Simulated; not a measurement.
```xyz
7

O     0.1872   -0.0265   -2.4263
H    -0.4715    0.5877   -2.7567
H     0.0822   -0.0119   -1.4672
P     0.0027   -0.0789    1.1020
H    -1.0191   -0.6659    1.8888
H     0.1759    1.0321    1.9643
H     1.0424   -0.8366    1.6951
```

Geometry: PBE0-D4/def2-TZVP.

Level of theory: RKS PBE0-D4/def2-TZVPPD.

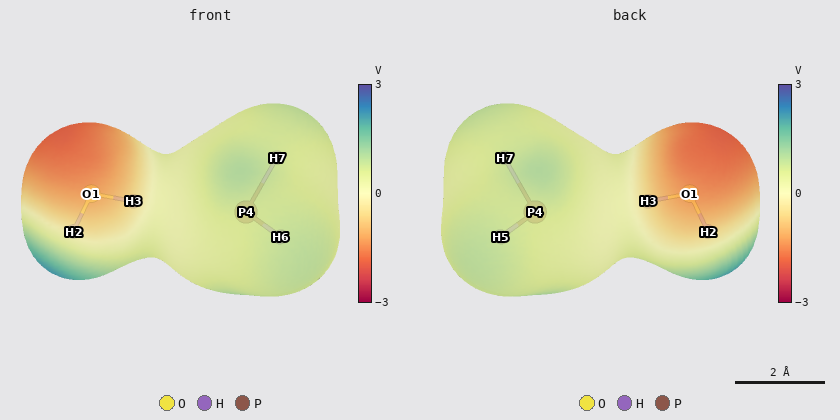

H₂O···PH₃ (SMILES O.P). The electrostatic potential painted on the density surface at 0.002 e/bohr³, seen from the front and from behind; the colour scale runs from red (negative) to blue (positive).

Which sites attract a positive test charge, and which a negative one?

Answer. A positive charge is drawn to the negative regions and a negative charge to the positive ones. The most negative region (about −1.9 V, or −44 kcal/mol for a unit charge) lies over O1, the most positive (about +2.0 V, or +46 kcal/mol for a unit charge) over H2. O1 is a likely acceptor of a hydrogen bond.

The PBE0-D4/def2-TZVPPD run behind this (7 atoms in its input) took 1.8 s of wall time on 2 threads of Arm Neoverse V2. Launch command: `dft run in.yaml --threads 2 --pin off --events-out ev --progress --plain --max-ram 5222MiB`. The host was shared, so the time is rough. The program was a development build.
